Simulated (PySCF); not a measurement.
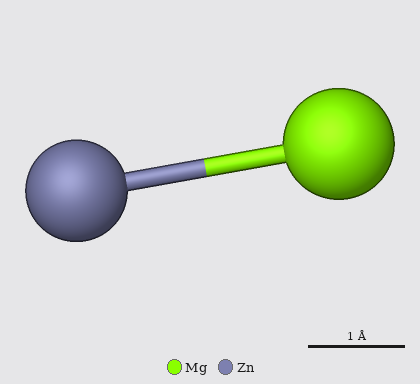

A diatomic species, drawn at its TPSS/3-21G bond length. Charge 0, singlet. Program: PySCF 2.14.0; non-relativistic.

Give the equilibrium distance, the harmonic wavenumber and the dissociation energy to ground-configuration atoms with B97-3/3-21G; HSE06/3-21G; M06-2X/3-21G; PBE/3-21G; PBE0/3-21G; TPSS/3-21G; r2SCAN/3-21G.

The species is MgZn.

```csv
level,r_e (Å),ω_e (cm⁻¹),D_e (eV)
B97-3/3-21G,2.973,98,0.22
HSE06/3-21G,2.924,112,0.30
M06-2X/3-21G,3.110,68,0.16
PBE/3-21G,2.715,169,0.54
PBE0/3-21G,2.946,108,0.28
TPSS/3-21G,2.787,150,0.44
r2SCAN/3-21G,2.796,150,0.41
```
